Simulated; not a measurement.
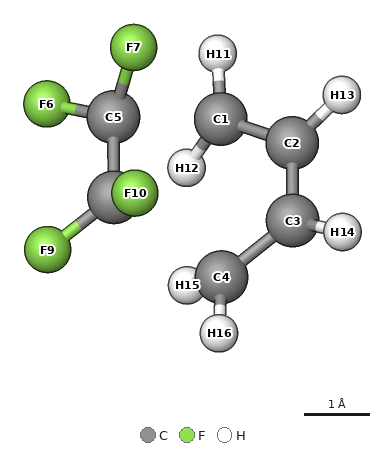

This is the input geometry for a saddle-point search of C6H6F4 (coarse preliminary run). A ball-and-stick model, seen at a tilt.

The reaction that was planned forms C1–C5, C4–C8 (atoms numbered from 1 in input order).

Method: RKS PBE0-D4/def2-SVP.

The input:
```yaml
crystal:
  periodic: [false, false, false]
  atoms:
    - {symbol: C, position_ang: [0.401868, 1.008277, -1.186644]}
    - {symbol: C, position_ang: [-0.300049, -0.126915, -1.640895]}
    - {symbol: C, position_ang: [-1.245538, -0.737912, -0.838681]}
    - {symbol: C, position_ang: [-1.526009, -0.237835, 0.449312]}
    - {symbol: C, position_ang: [1.418586, 0.259905, 0.634369]}
    - {symbol: F, position_ang: [1.936285, 1.386632, 1.102228]}
    - {symbol: F, position_ang: [2.331668, -0.533447, 0.097236]}
    - {symbol: C, position_ang: [0.439101, -0.377102, 1.464841]}
    - {symbol: F, position_ang: [0.161700, 0.228514, 2.610552]}
    - {symbol: F, position_ang: [0.554033, -1.688670, 1.598759]}
    - {symbol: H, position_ang: [1.245088, 1.385129, -1.772686]}
    - {symbol: H, position_ang: [-0.112870, 1.768649, -0.591336]}
    - {symbol: H, position_ang: [0.039349, -0.638850, -2.546226]}
    - {symbol: H, position_ang: [-1.632918, -1.719464, -1.127446]}
    - {symbol: H, position_ang: [-1.545543, 0.842001, 0.625655]}
    - {symbol: H, position_ang: [-2.164749, -0.818812, 1.120862]}
basis:
  gaussian: {orbitals: def2-SVP}
hamiltonian: {xc: pbe0, dispersion: d4}
saddle:
  f_tol: 0.03
  max_steps: 150
  mode_guess:
    - [0.4588, -0.3377, 0.8218]
    - [0.0000, 0.0000, 0.0000]
    - [0.0000, 0.0000, 0.0000]
    - [0.8866, -0.0628, 0.4582]
    - [-0.4588, 0.3377, -0.8218]
    - [0.0000, 0.0000, 0.0000]
    - [0.0000, 0.0000, 0.0000]
    - [-0.8866, 0.0628, -0.4582]
    - [0.0000, 0.0000, 0.0000]
    - [0.0000, 0.0000, 0.0000]
    - [0.0000, 0.0000, 0.0000]
    - [0.0000, 0.0000, 0.0000]
    - [0.0000, 0.0000, 0.0000]
    - [0.0000, 0.0000, 0.0000]
    - [0.0000, 0.0000, 0.0000]
    - [0.0000, 0.0000, 0.0000]
```

Question: What does the optimiser find from here?

Answer: The search converged after 9 steps with a largest force component of 0.00075 eV/Å and a curvature of −15.48 eV/Å² along the mode that it followed. The largest moves after the best rigid fit, 0.12 Å, are those of F6 and F9. By element the largest moves are F 0.12 Å, H 0.11 Å, C 0.06 Å. Some distances before and after: C1–C5 2.216 → 2.304 Å, C5–C8 1.433 → 1.375 Å, C1–C2 1.410 → 1.370 Å, C2–C3 1.382 → 1.418 Å. Bond angles that change, for instance: C5–C8–F9 116.2° → 119.9°. The run took about 80 s of wall time on a shared GPU.

The structure at the end:

```xyz
16

C     0.3898    1.0171   -1.2137
C    -0.2798   -0.1030   -1.6298
C    -1.2495   -0.7301   -0.8070
C    -1.5530   -0.2399    0.4354
C     1.4364    0.2289    0.6820
F     1.8893    1.4305    0.9993
F     2.3046   -0.5089    0.0158
C     0.4963   -0.3818    1.4790
F     0.0493    0.2331    2.5613
F     0.4730   -1.6985    1.5662
H     1.2394    1.4009   -1.7845
H    -0.0533    1.7205   -0.5059
H     0.0811   -0.6458   -2.5086
H    -1.5955   -1.7297   -1.0862
H    -1.4448    0.8196    0.6762
H    -2.1833   -0.8129    1.1204
```

The end point in the same view:

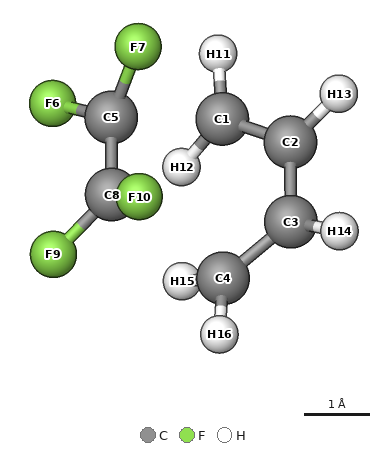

Limits of the set-up: the start holds two separate molecules, 2.2 Å apart at their closest, whose relative position is a soft coordinate.

Hardware used: one NVIDIA H100 GPU, with 3 threads (processor not recorded). The GPU was shared with other jobs. The program was a development build.
